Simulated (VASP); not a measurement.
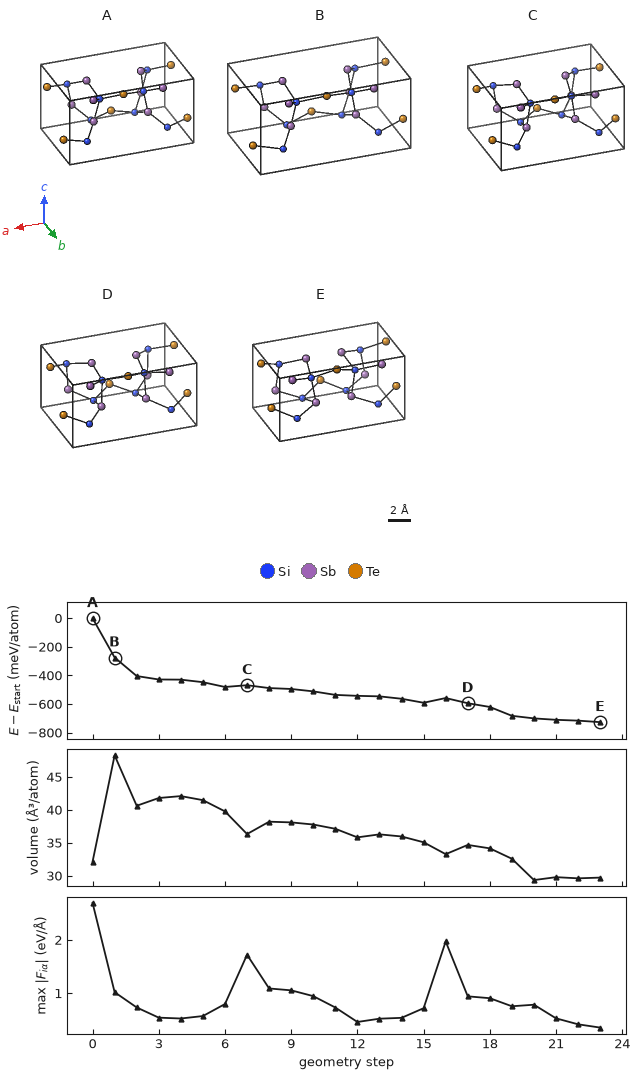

Frames of a relaxation of crystalline Si2Sb2Te (a generated structure, set up in Cmc2_1), marked on the history of the run. Style: ball-and-stick. Shown: the conventional cell (2 times the calculation's cell), from a free direction. Lengths and directions refer to the drawn axes.

The run lets cell and atoms move.

Computed with VASP 6.6.1, Kohn-Sham DFT of a periodic cell, PBE, VASP PAW PBE potentials, recommended.

Input
```
SYSTEM = Si2Sb2Te
PREC     = Normal         ! precision mode
ENCUT    = 520            ! plane-wave cutoff, eV
EDIFF    = 1E-4           ! SCF threshold, eV
ISMEAR   = 0              ! smearing method
SIGMA    = 0.15           ! smearing width, eV
LREAL    = Auto         
LASPH    = .True.         ! aspherical terms in the spheres
NELM     = 60             ! most SCF steps
ALGO     = Fast           ! electronic algorithm
ISIF     = 3              ! what is computed and relaxed
LWAVE    = .False.        ! write WAVECAR
LCHARG   = .False.        ! write CHGCAR
GGA      = PE             ! functional
IBRION   = 2              ! ionic algorithm
NSW      = 24             ! ionic steps
EDIFFG   = -0.08          ! ionic threshold
```

Command:
```bash
cat potpaw_PBE.64/Si/POTCAR potpaw_PBE.64/Sb/POTCAR potpaw_PBE.64/Te/POTCAR > POTCAR
mpirun -np 1 vasp_std > vasp.out
```

Describe the path.

Answer. The relaxation stopped without meeting its thresholds, so the last structure isn't shown to be converged. The largest moves relative to the cell, 1.10 Å, are those of Sb atoms. Largest moves by element: Sb 1.10 Å, Te 0.92 Å, Si 0.10 Å. The drawn cell changes as follows: a 12.357 → 12.465 Å (+0.9 %), b 7.674 → 7.134 Å (−7.0 %), c 6.777 → 6.685 Å (−1.4 %); the volume changes by −7.5 %. Near-neighbour distances that change, for instance: Si–Te 2.259 → 2.614 Å, Sb–Si 2.385 → 2.624 Å, Sb–Si 2.458 → 2.659 Å. Among the angles between lasting bonds that change: Si–Te–Si 149.3° → 113.7°, Si–Sb–Si 125.9° → 100.1°, Si–Sb–Si 117.4° → 98.9°. The space group stays Cmc2_1 (No. 36). After 23 geometry steps the energy has fallen by 726 meV per atom. The largest force component goes from 2.7 to 0.36 eV/Å. Pressure: 15.15 GPa at the start and 0.35 GPa at the end. From step 0 to 1: Te atoms move most (0.18 Å), volume +50.3 %, energy −275 meV per atom. From step 1 to 7: Te atoms move most (0.35 Å), volume −24.8 %, energy −194 meV per atom. From step 7 to 17: Te atoms move most (0.29 Å), volume −4.5 %, energy −126 meV per atom. From step 17 to 23: Sb atoms move most (0.53 Å), volume −14.3 %, energy −132 meV per atom.

Run time: the PBE cell relaxation behind this (10 atoms in its input) lasted 6.4 min of wall time on one MPI rank of Intel Xeon Platinum 8488C (Sapphire Rapids). The host was shared, so the time is rough.
